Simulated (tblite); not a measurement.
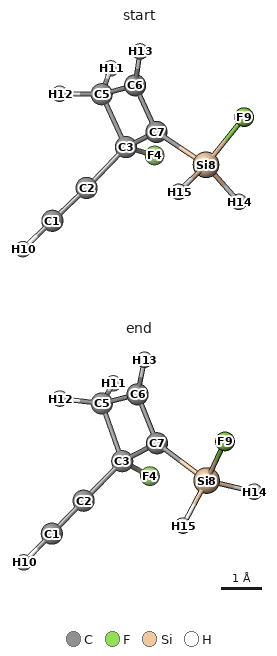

The structure of C6H6F2Si before (top) and after (bottom) a relaxation, at one scale.

Style: ball-and-stick. Shown at a tilt.

The calculation used tblite 0.8.0, GFN2-xTB geometry optimisation, gas phase. 

Describe what moved and what it gained.

The energy falls by 0.557 eV in 109 geometry steps. The atom that moves furthest after the best rigid fit is F9 (0.74 Å). By element the largest moves are F 0.74 Å, H 0.72 Å, C 0.19 Å, Si 0.08 Å. Near-neighbour distances that change, for instance: C3–C5 1.477 → 1.557 Å, Si8–F9 1.687 → 1.612 Å, C3–C7 1.454 → 1.526 Å, C5–C6 1.455 → 1.500 Å. Bond angles that change, for instance: C6–C5–H12 110.7° → 116.9°, C2–C3–C5 110.8° → 116.0°, C3–C7–Si8 134.8° → 130.2°. Among other motions, torsion angles change about C7–Si8 by about 35°.

Cost: the GFN2-xTB geometry optimisation behind this (15 atoms in its input) needed 1.1 s on one thread of Intel Xeon at 2.7 GHz, with a peak memory of 0.18 GiB. The host was shared with other jobs, which can slow a run.
